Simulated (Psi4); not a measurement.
# BH2 (SMILES [BH2]) at UDSD-PBEP86/def2-TZVPPD (density fitting for correlation)

Aim: the vertical ionisation energy of BH2 at UDSD-PBEP86/def2-TZVPPD (density fitting for correlation), from 2 runs. 

The calculation is run with Psi4 1.11.

1 further run of the same task is left out (set aside as unsound or not needed).

## 1. The molecule

BH2 has 3 atoms, charge 0, and is taken as a doublet. As SMILES, `[BH2]`. The coordinates come from a PBE0-D4/def2-TZVP relaxation.

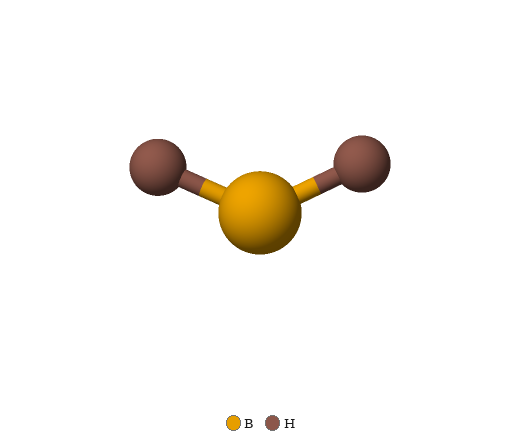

Viewed from a chosen angle; boron amber, hydrogen brown.

## 2. The energy at UDSD-PBEP86/def2-TZVPPD (density fitting for correlation)

Input file input.dat:

```
memory 2200 MB

molecule {
  0 2
  B
  H 1 r2
  H 1 r3 2 a3

  r2 = 1.191276
  r3 = 1.191277
  a3 = 129.39731
  units angstrom
  symmetry c1
}

set {
  basis def2-TZVPPD
  reference uks
  puream true
  e_convergence 1e-09
  d_convergence 1e-08
  scf_type pk
  dft_radial_points 99
  dft_spherical_points 590
  num_frozen_docc 1
  maxiter 100
}

result, w = energy("dsd-pbep86", return_wfn=True)
```

Started as:

```
psi4 -i input.dat -o output.dat -n 1
```

output.dat:

```text
Psi4 1.11 release

   => Loading Basis Set <=

    Name: DEF2-TZVPPD
    Role: ORBITAL
    Keyword: BASIS

         ---------------------------------------------------------
                                   SCF
                              UKS Reference
                        1 Threads,   2098 MiB Core
         ---------------------------------------------------------

  ==> Geometry <==

    Molecular point group: c1
    Full point group: Cs

    Geometry (in Angstrom), charge = 0, multiplicity = 2:

       Center              X                  Y                   Z               Mass
    ------------   -----------------  -----------------  -----------------  -----------------
         B            0.071230859003     0.033672641189     0.000000000000    11.009305360000
         H            0.071230859003    -1.157603358811     0.000000000000     1.007825032230
         H           -0.849344373497     0.789769283183     0.000000000000     1.007825032230

  Running in c1 symmetry.

  Rotational constants: A =     38.17210  B =      7.21024  C =      6.06469 [cm^-1]
  Rotational constants: A = 1144370.64446  B = 216157.53463  C = 181814.93115 [MHz]
  Nuclear repulsion =    4.687774114659945

  Charge       = 0
  Multiplicity = 2
  Electrons    = 7
  Nalpha       = 4
  Nbeta        = 3

  ==> Algorithm <==

  SCF Algorithm Type is PK.
  DIIS enabled.
  MOM disabled.
  Fractional occupation disabled.
  Guess Type is SAD.
  Energy threshold   = 1.00e-09
  Density threshold  = 1.00e-08
  Integral threshold = 1.00e-12

  ==> Primary Basis <==

  Basis Set: DEF2-TZVPPD
    Blend: DEF2-TZVPPD
    Number of shells: 27
    Number of basis functions: 71
    Number of Cartesian functions: 79
    Spherical Harmonics?: true
    Max angular momentum: 3

  ==> DFT Potential <==

   => LibXC <=

    Version 7.1.2

   => Composite Functional: DSD-PBEP86 <=

    DSD-PBEP86 SCS Double Hybrid XC Functional (not dispersion corrected)

    Deriv               =              1
    GGA                 =           TRUE
    Meta                =          FALSE

    Exchange Hybrid     =           TRUE
    MP2 Hybrid          =           TRUE

   => Exchange Functionals <=

    0.2800     XC_GGA_X_PBE

   => Exact (HF) Exchange <=

    0.7200               HF

   => Correlation Functionals <=

    0.4400     XC_GGA_C_P86

   => MP2 Correlation <=

    MP2 SCS Hybrid      =           TRUE
    MP2 OS Alpha        =       0.510000
    MP2 SS Alpha        =       0.360000

   => LibXC Density Thresholds  <==

    XC_GGA_C_P86:  1.00E-15
    XC_GGA_X_PBE:  1.00E-15

   => Molecular Quadrature <=

    Radial Scheme          =       TREUTLER
    Pruning Scheme         =           NONE
    Nuclear Scheme         =       TREUTLER

    Blocking Scheme        =         OCTREE
    BS radius alpha        =              1
    Pruning alpha          =              1
    Radial Points          =             99
    Spherical Points       =            590
    Total Points           =         171168
    Total Blocks           =           1330
    Max Points             =            256
    Max Functions          =             71
    Weights Tolerance      =       1.00E-15

  ==> Integral Setup <==

  Using in-core PK algorithm.
   Calculation information:
      Number of atoms:                   3
      Number of AO shells:              27
      Number of primitives:             40
      Number of atomic orbitals:        79
      Number of basis functions:        71

      Integral cutoff                 1.00e-12
      Number of threads:                 1

  Performing in-core PK
  Using 6535692 doubles for integral storage.
  We computed 71631 shell quartets total.
  Whereas there are 71631 unique shell quartets.

  ==> DiskJK: Disk-Based J/K Matrices <==

    J tasked:                  Yes
    K tasked:                  Yes
    wK tasked:                  No
    Memory [MiB]:             1226
    Schwarz Cutoff:          1E-12

  Cached 100.0% of DFT collocation blocks in 0.339 [GiB].

  Minimum eigenvalue in the overlap matrix is 5.2864318034E-04.
  Reciprocal condition number of the overlap matrix is 8.5814231586E-05.
    Using symmetric orthogonalization.

  ==> Pre-Iterations <==

  SCF Guess: Superposition of Atomic Densities via on-the-fly atomic UHF (no occupation information).

   -------------------------
    Irrep   Nso     Nmo
   -------------------------
     A         71      71
   -------------------------
    Total      71      71
   -------------------------

  ==> Iterations <==

                        Total Energy        Delta E     RMS |[F,P]|

   @UKS iter SAD:   -25.20396805027334   -2.52040e+01   0.00000e+00
   @UKS iter   1:   -25.82155657867679   -6.17589e-01   1.29873e-03 ADIIS/DIIS
   @UKS iter   2:   -25.82781007437431   -6.25350e-03   2.76405e-04 ADIIS/DIIS
   @UKS iter   3:   -25.82830601094109   -4.95937e-04   8.61995e-05 DIIS
   @UKS iter   4:   -25.82837087383737   -6.48629e-05   2.11023e-05 DIIS
   @UKS iter   5:   -25.82837564616028   -4.77232e-06   6.46029e-06 DIIS
   @UKS iter   6:   -25.82837612289558   -4.76735e-07   1.74698e-06 DIIS
   @UKS iter   7:   -25.82837615604812   -3.31525e-08   3.66170e-07 DIIS
   @UKS iter   8:   -25.82837615744634   -1.39822e-09   8.82305e-08 DIIS
   @UKS iter   9:   -25.82837615753161   -8.52758e-11   2.59895e-08 DIIS
   @UKS iter  10:   -25.82837615753936   -7.74847e-12   3.26381e-09 DIIS
  Energy and wave function converged.

  ==> Post-Iterations <==

   Electrons on quadrature grid:
      Nalpha   =    3.9999999998 ; deviation = -2.191e-10
      Nbeta    =    2.9999999995 ; deviation = -5.043e-10
      Ntotal   =    6.9999999993 ; deviation = -7.234e-10

   @Spin Contamination Metric:   2.946747871E-03
   @S^2 Expected:                7.500000000E-01
   @S^2 Observed:                7.529467479E-01
   @S   Expected:                5.000000000E-01
   @S   Observed:                5.000000000E-01

    Orbital Energies [Eh]
    ---------------------

    Alpha Occupied:

       1A     -7.344404     2A     -0.637322     3A     -0.478437
       4A     -0.304018

    Alpha Virtual:

       5A     -0.004356     6A      0.038746     7A      0.117437
       8A      0.128723     9A      0.140562    10A      0.142063
      11A      0.152165    12A      0.160747    13A      0.163723
      14A      0.211625    15A      0.228736    16A      0.282920
      17A      0.307535    18A      0.328862    19A      0.342518
      20A      0.348463    21A      0.360238    22A      0.435915
      23A      0.448213    24A      0.558718    25A      0.587333
      26A      0.603623    27A      0.642980    28A      0.656041
      29A      0.860975    30A      0.906965    31A      1.017459
      32A      1.048968    33A      1.077235    34A      1.120160
      35A      1.134011    36A      1.166424    37A      1.184771
      38A      1.310670    39A      1.584158    40A      1.612893
      41A      1.827325    42A      1.848042    43A      2.024498
      44A      2.025438    45A      2.047751    46A      2.053759
      47A      2.151579    48A      2.176969    49A      2.195110
      50A      2.358782    51A      2.547777    52A      2.632031
      53A      3.162731    54A      3.230513    55A      3.556907
      56A      3.659491    57A      3.722285    58A      3.747978
      59A      4.101903    60A      4.149440    61A      4.175322
      62A      4.187821    63A      4.367432    64A      4.386113
      65A      4.456550    66A      4.581802    67A      4.775890
      68A      4.855310    69A      5.093467    70A      5.171007
      71A     15.053968

    Beta Occupied:

       1A     -7.328631     2A     -0.595256     3A     -0.466946

    Beta Virtual:

       4A      0.015263     5A      0.021422     6A      0.048365
       7A      0.119287     8A      0.133496     9A      0.153148
      10A      0.153763    11A      0.165565    12A      0.169248
      13A      0.171364    14A      0.221494    15A      0.258968
      16A      0.292441    17A      0.320643    18A      0.332457
      19A      0.343767    20A      0.362282    21A      0.366558
      22A      0.440828    23A      0.470270    24A      0.594338
      25A      0.597915    26A      0.639561    27A      0.651099
      28A      0.687392    29A      0.881031    30A      0.912969
      31A      1.058508    32A      1.060359    33A      1.089484
      34A      1.126684    35A      1.169822    36A      1.170947
      37A      1.190474    38A      1.320096    39A      1.590295
      40A      1.631982    41A      1.866619    42A      1.886759
      43A      2.051284    44A      2.071202    45A      2.080298
      46A      2.093705    47A      2.159196    48A      2.208907
      49A      2.217662    50A      2.383646    51A      2.572602
      52A      2.640400    53A      3.168526    54A      3.234124
      55A      3.562063    56A      3.662965    57A      3.726966
      58A      3.755352    59A      4.111667    60A      4.153258
      61A      4.176302    62A      4.189913    63A      4.373255
      64A      4.391550    65A      4.460822    66A      4.583656
      67A      4.781041    68A      4.858391    69A      5.100556
      70A      5.179547    71A     15.071517

    Final Occupation by Irrep:
              A
    DOCC [     3 ]
    SOCC [     1 ]
    NA   [     4 ]
    NB   [     3 ]

  @UKS Final Energy:   -25.82837615753936

   => Energetics <=

    Nuclear Repulsion Energy =              4.6877741146599448
    One-Electron Energy =                 -42.9157215790319881
    Two-Electron Energy =                  13.7420234661572120
    DFT Exchange-Correlation Energy =      -1.3424521593245327
    Empirical Dispersion Energy =           0.0000000000000000
    VV10 Nonlocal Energy =                  0.0000000000000000
    Total Energy =                        -25.8283761575393633

  UHF NO Occupations:
  HONO-2 :    2  A 1.9997339
  HONO-1 :    3  A 1.9987925
  HONO-0 :    4  A 1.0000000
  LUNO+0 :    5  A 0.0012075
  LUNO+1 :    6  A 0.0002661
  LUNO+2 :    7  A 0.0000006
  LUNO+3 :    8  A 0.0000000

Computation Completed

Properties will be evaluated at   0.000000,   0.000000,   0.000000 [a0]

Properties computed using the SCF density matrix

 Multipole Moments:

 ------------------------------------------------------------------------------------
     Multipole            Electronic (a.u.)      Nuclear  (a.u.)        Total (a.u.)
 ------------------------------------------------------------------------------------

 L = 1.  Multiply by 2.5417464519 to convert [e a0] to [Debye]
 Dipole X            :          0.6257068           -0.7973874           -0.1716805
 Dipole Y            :          0.2957869           -0.3769453           -0.0811584
 Dipole Z            :          0.0000001            0.0000000            0.0000001
 Magnitude           :                                                    0.1898971

 ------------------------------------------------------------------------------------

	total time  =         14 seconds =       0.23 minutes

   => Loading Basis Set <=

    Name: (DEF2-TZVPPD AUX)
    Role: RIFIT
    Keyword: DF_BASIS_MP2

	 --------------------------------------------------------
	                          DF-MP2
	      2nd-Order Density-Fitted Moller-Plesset Theory
	              UMP2 Wavefunction,   1 Threads

	 --------------------------------------------------------

	 --------------------------------------------------------
	                 NBF =    71, NAUX =   170
	 --------------------------------------------------------
	   CLASS    FOCC     OCC    AOCC    AVIR     VIR    FVIR
	   ALPHA       1       4       3      67      67       0
	    BETA       1       3       2      68      68       0
	 --------------------------------------------------------

	-----------------------------------------------------------
	 ==================> DF-MP2 Energies <====================
	-----------------------------------------------------------
	 Reference Energy          =     -25.8283761575393633 [Eh]
	 Singles Energy            =      -0.0000000000000000 [Eh]
	 Same-Spin Energy          =      -0.0107019439899274 [Eh]
	 Opposite-Spin Energy      =      -0.0815369341278060 [Eh]
	 Correlation Energy        =      -0.0922388781177334 [Eh]
	 Total Energy              =     -25.9206150356570966 [Eh]
	-----------------------------------------------------------
	 ================> DF-SCS-MP2 Energies <==================
	-----------------------------------------------------------
	 SCS Same-Spin Scale       =       0.3600000000000000 [-]
	 SCS Opposite-Spin Scale   =       0.5100000000000000 [-]
	 SCS Same-Spin Energy      =      -0.0038526998363739 [Eh]
	 SCS Opposite-Spin Energy  =      -0.0415838364051811 [Eh]
	 SCS Correlation Energy    =      -0.1014116356166764 [Eh]
	 SCS Total Energy          =     -25.9297877931560414 [Eh]
	-----------------------------------------------------------

    DSD-PBEP86 Energy Summary
    -------------------------
    DFT Reference Energy                  =   -25.8283761575393633
    Scaled MP2 Correlation                =    -0.0454365362415549
    @Final double-hybrid DFT total energy =   -25.8738126937809199

	total time  =          0 seconds =       0.00 minutes

    Psi4 run time: 0:00:14.24
```

It took 18 s on 1 thread of Intel Xeon at 2.50GHz (Skylake/Cascade Lake), shared host; peak memory 0.61 GiB.

[end of part 1 of 2]
